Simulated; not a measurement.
# Capture of an electron: V_O in MgO

An O vacancy (V_O) in MgO (Fm3̄m), in a supercell of 64 atoms. It takes up an electron and goes from charge +1 to 0, without light: the energy goes into the lattice (PBEsol curves).

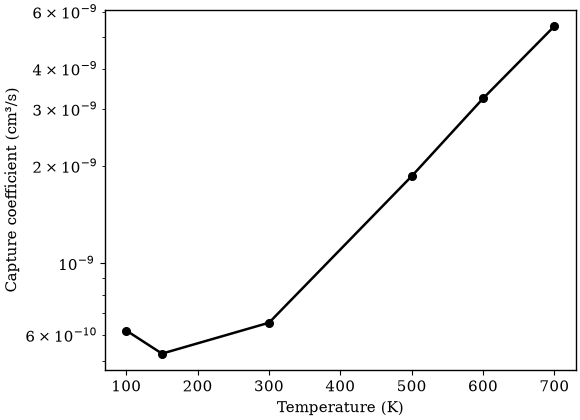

At 300 K the coefficient is 6.5 × 10⁻¹⁰ cm³/s. With 1 × 10¹⁶ such defects per cm³ a free electron would last about 1.5 × 10⁻⁷ s if nothing else caught it; capture with light isn't counted. From 100 to 700 K it changes by a factor of 8.7, upwards, as is usual for capture by vibrations. The rate allows for one effective coordinate of the defect and for a long-range polar vibration of the host, which can carry much of it. In PBEsol each capture sets 2.27 eV free, which goes into vibrations; as the gap is too small there, the true figure may well be larger. Such rates depend exponentially on the curves, so errors of a power of ten or more are common, and a semilocal functional misplaces the level.

Values given without a source come from calculations.

Wall times in the study that this comes from, which may hold more runs than are used here, all on 4 threads of AMD EPYC 7B13 (Zen 3), shared host:

| run | level | formula | atoms | charge | k-mesh | cutoff | runs | wall time |
| --- | --- | --- | --- | --- | --- | --- | --- | --- |
| relaxation of atoms | PBEsol, spin-polarised | Mg32O31 | 63 | +1 | 1×1×1 | 420 eV | 1 | 25 s |
| relaxation of atoms | PBEsol | Mg32O31 | 63 | 0 | 1×1×1 | 420 eV | 1 | 14 s |
| SCF | PBEsol | MgO | 8 | 0 | 2×2×2 | 420 eV | 1 | 0.43 s |
| SCF and fields at the nuclei, from a saved state | PBEsol, spin-polarised | Mg32O31 | 63 | +1 | 1×1×1 | 420 eV | 1 | 9.1 s |
| SCF, from a saved state | PBEsol | Mg32O31 | 63 | 0 | 1×1×1 | 420 eV | 11 | 4.4 to 5.3 s each |
| SCF and bands | PBEsol | MgO | 8 | 0 | 2×2×2 | 420 eV | 1 | 1.6 s |
| SCF, from a saved state | PBEsol, spin-polarised | Mg32O31 | 63 | +1 | 1×1×1 | 420 eV | 9 | 6.7 to 11 s each |
| SCF | PBEsol | Mg32O31 | 63 | 0 | 1×1×1 | 820 eV | 1 | 14 s |
| SCF, from a saved state | PBEsol | Mg32O31 | 63 | 0 | 1×1×1 | 820 eV | 4 | 12 to 14 s each |
| SCF and bands | PBEsol | MgO | 2 | 0 | 11×11×11 | 420 eV | 1 | 0.64 s |
| SCF and states at listed k-points, from a saved state | PBEsol | MgO | 2 | 0 | 11×11×11 | 420 eV | 1 | 0.39 s |
| capture-carriers (post-processing) | PBEsol | Mg32O31 | 63 | 0 | – | – | 1 | 0.55 s |

Each time is that of one step. Some steps read the files of earlier runs, which need not all be listed here.
